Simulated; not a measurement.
**Single-point calculation, with input and output: BeAu**

The run: single-point calculation of BeAu (P4/mmm, 2 atoms in the cell). Method and program: DFT PBE, scalar-relativistic, plane waves, PAW, no spin polarisation.

The structure was made by swapping elements on the sites of another compound; it need not be a known phase. It belongs to a series of runs on one base structure; here: CuAu (L1_0) type (P4/mmm, No. 123). Figures and captions count atoms from 1; the log counts them from 0 in places.

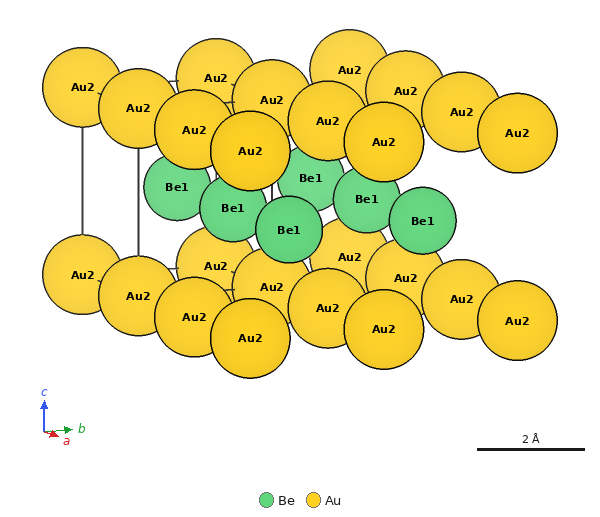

Fig. 1: The structure (spheres-only view of the cell of the calculation, repeated 3 × 2 × 1, seen slightly off an axis; atoms are numbered from 1 in the order of the input).

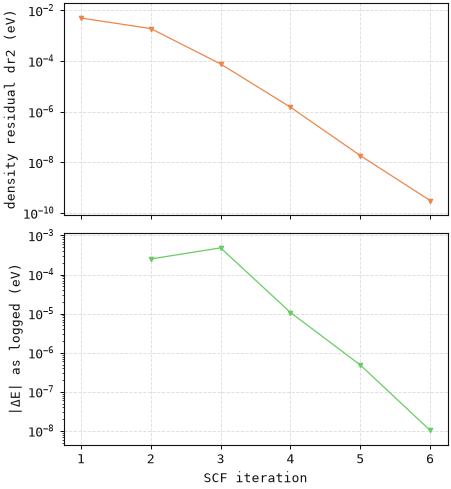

Fig. 2: Convergence of the self-consistent field: density residual dr2 and size of the energy change against the SCF iteration. The residual falls at every step.

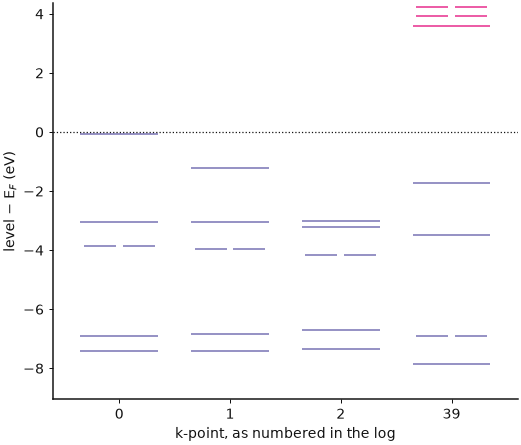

Fig. 3: Kohn–Sham levels near the Fermi level (dotted) at the few k-points that the log prints; levels within 0.02 eV of each other stand side by side. The system is metallic on the full mesh.

The input that produced these results follows, with the program's output.

### The input
```yaml
crystal:
  lattice:
    - [2.7084421913, 0.0, 0.0]
    - [0.0, 2.7084421913, 0.0]
    - [0.0, 0.0, 3.5499938722]
  atoms:
    - { symbol: Be, position: [0.5, 0.5, 0.5] }
    - { symbol: Au, position: [0.0, 0.0, 0.0] }
basis:
  ecutwfc: 420
kpoints:
  mp_grid: { grid: [6, 6, 6] }
hamiltonian:
  xc: pbe
scf:
  occupations: { method: gaussian, width: 0.1 }
  lower_state_search: "off"
output:
  forces: true
  stress: true
  eigenvalues: true
```

Launched with:
```bash
dft run input.yaml --threads 1 --pin off --max-ram 2560MiB --backend cpu --events-out ev --progress --plain --runs-dir out
```

### What the program printed
```
Engine: dft, x86_64-unknown-linux-gnu
Pseudopotentials: kind: paw
Pseudopotential: Be, paw, valence charge 2, recommended cutoff 420 eV (normal), Be.paw
Pseudopotential: Au, paw, valence charge 19, recommended cutoff 420 eV (normal), Au.paw
Functional definition: PBE
  parameter kappa = 0.804
  parameter beta = 0.06672455060314922
  exchange = pbe_x(kappa = kappa, mu = beta*pi^2/3)
  correlation = pbe_c(beta = beta)
Crystal: 2 atoms, lattice volume = 26.042 Å³
Basis set: ecut = 420 eV, 519 PW (Γ), exchange–correlation on 40×40×48 points (8 copies of the dense FFT grid, shifted against one another)
Bands: 15, of which v1, the nominal top of the filled ones, is band 11 counted from 1 (10 counted from 0)
Symmetry: 16 space group operations
Space group: P4/mmm (ITA 123), of the structure as read, at distance tolerance 3.0e-5 Å
k-points: 40 of 216
Non-local potential: Be, projectors of the file, l = 0: 2, l = 1: 2, l = 2: 1
Non-local potential: Au, projectors of the file, l = 0: 3, l = 1: 2, l = 2: 2, l = 3: 1
PAW form: soft (Blöchl's): semilocal exchange-correlation on the pseudo side does not see the compensation charge
PAW one-centre angular grid: Be, 110 points (default); XC on 64 Gauss nodes
PAW one-centre angular grid: Au, 590 points (default); XC on 64 Gauss nodes
Initial density: superposition of atomic densities (neutral atoms: chi_scale 0, normalization atom), corrected by the library's trained network
Initial wavefunctions: pseudopotential atomic-orbital guess
Functional: x = pbe(κ = 0.804, μ = 0.2195149727645171), c = pbe(β = 0.06672455060314922)
SCF iter   1: F=—  HF=-13242.110416 eV  |F-HF|=—  |Δ(HF+E_count)|=         —  Δρ=4.70e-3  dr2=5.01e-3  ethr=1.77e-3  ⟨swp⟩=5.0  Hψ=3025  notcnv=0
preconditioner: auto → none  [insulator: Δε(μ)=0.341 eV  Ē_g=11.976 eV  σ=0.100 eV  W_gap=0.55  n_scr=6 (ndim 8)  ℏωp=26.2 eV  f_vac=0.000  D(μ)=0.91/eV (n_scr^D=6)  ε∞_Penn≈5.8]
SCF iter   2: F=—  HF=-13242.110165 eV  |F-HF|=—  |Δ(HF+E_count)|=   2.51e-4  Δρ=2.72e-3  dr2=1.92e-3  ethr=2.39e-5  ⟨swp⟩=2.3  Hψ=1171  notcnv=0
SCF iter   3: F=—  HF=-13242.109682 eV  |F-HF|=—  |Δ(HF+E_count)|=   4.82e-4  Δρ=1.23e-3  dr2=7.69e-5  ethr=9.14e-6  ⟨swp⟩=2.2  Hψ=817  notcnv=0
SCF iter   4: F=—  HF=-13242.109693 eV  |F-HF|=—  |Δ(HF+E_count)|=   1.07e-5  Δρ=1.19e-4  dr2=1.51e-6  ethr=3.66e-7  ⟨swp⟩=2.5  Hψ=989  notcnv=0
iter 5 did not close the SCF: its close was put off for the readings that it lacked (scf_convergence_deferred on its scf_iter line)
SCF iter   5: F=-13242.109694 eV  HF=-13242.109694 eV  |F-HF|=7.02e-9  |Δ(HF+E_count)|=   4.86e-7  Δρ=1.38e-5  dr2=1.85e-8  ethr=7.18e-9  ⟨swp⟩=2.4  Hψ=839  notcnv=0
SCF iter   6: F=-13242.109694 eV  HF=-13242.109694 eV  |F-HF|=1.29e-10  |Δ(HF+E_count)|=   1.03e-8  Δρ=1.35e-6  dr2=3.10e-10  ethr=8.80e-11  ⟨swp⟩=2.6  Hψ=2007  notcnv=0
SCF 1 converged in 6 iterations: F = -13242.109694 eV  dr2 = 3.10e-10
  greatest PAW one-centre occupation: 1.000 electrons in one spin orbital (limit 2), on the Au atom at site 1 (counted from 0), in its partial waves of l = 0
SCF converged after 6 iterations
Free energy (F): -13242.109694 eV
Harris-Foulkes:  -13242.109694 eV  (|F-HF|=1.29e-10)
Internal energy: -13242.105035 eV  (E = F + TS)
E sigma→0 (E₀):  -13242.107364 eV
Entropy (-TS):   -0.004658 eV (-2.329 meV/atom)
Fermi energy:    16.522295 eV
--- Per-component energies (eV) ---
  E_band       = -280.225444
  E_kinetic    = 623.259795
  E_local      = -2310.732214  (includes V_loc(G=0)·N_el)
  E_nonlocal   = 75.667974
  E_hartree    = 994.531355
  E_xc         = -248.176415
  E_vxc        = -296.709809  (∫ρ·V_xc dr)
  E_paw        = -9764.691069  (= ΣΔE_a)
  E_vpaw       = -360.774568  (= ΣTr[D̂ρ^β])
  E_aug_tail   = 0.001435  (compensation charges beyond the density's cutoff)
  E_ewald      = -2611.965896
  E_smearing   = -0.004658  (= −TS)
  E_closure    = 0.000000  (closes the sum)
  Σ components = -13242.109694   (vs F -13242.109694, Δ=0.00e0)
--- Forces (eV/Å), atoms counted from 1 ---
  atom   1  Be     0.00000000     0.00000000     0.00000000
  atom   2  Au    -0.00000000     0.00000000     0.00000000
  max |Σ_I F_I| component: 7.40e-32 eV/Å
--- Stress (GPa, compression-positive) ---
        9.628564       0.000000       0.000000
        0.000000       9.628564       0.000000
        0.000000       0.000000      -5.864808
  P = ⅓ Tr σ = 4.4641 GPa (44.641 kbar)
--- Band table (eV; the first three rows and the last of 40) ---
  k-point 0: bands = ["-89.9621", "-41.3701", "-41.2909", "-41.2909", "5.7358", "9.1054", "9.6270", "12.6553", "12.6553", "13.4874", "16.4703", "23.2421", "23.2421", "23.7343", "30.7006"]
  k-point 1: bands = ["-89.9621", "-41.3722", "-41.2908", "-41.2908", "6.0406", "9.1262", "9.6730", "12.5502", "12.5502", "13.4913", "15.3047", "23.7595", "23.7595", "25.1155", "29.7408"]
  k-point 2: bands = ["-89.9620", "-41.3764", "-41.2906", "-41.2906", "6.7837", "9.1684", "9.8200", "12.3524", "12.3524", "13.2950", "13.4991", "25.0522", "25.0522", "27.6470", "28.5472"]
  k-point 39: bands = ["-89.9410", "-41.5061", "-41.5061", "-41.3339", "8.6631", "9.6248", "9.6248", "13.0286", "14.8002", "20.1217", "20.4562", "20.4562", "20.7566", "20.7566", "20.9367"]
```

### Results in brief

```json
{"quantity": "outcome", "value": "converged"}
{"quantity": "space group (tolerance 0.01 Å)", "value": "P4/mmm (123)"}
{"quantity": "electrons treated", "value": "21"}
{"quantity": "free energy", "value": "−13242.1097 eV"}
{"quantity": "Fermi energy", "value": "16.522 eV"}
{"quantity": "gap on the k-point mesh", "value": "none (metallic)"}
{"quantity": "pressure", "value": "4.46 GPa"}
{"quantity": "largest force (length of the vector)", "value": "under 0.001 eV/Å"}
{"quantity": "hardware", "value": "1 thread of Intel Xeon (Granite Rapids), 192 GiB of memory available, shared host"}
{"quantity": "wall time", "value": "0.57 s"}
{"quantity": "peak memory", "value": "0.32 GiB"}
```

Spin–orbit coupling is left out, which matters for Au.
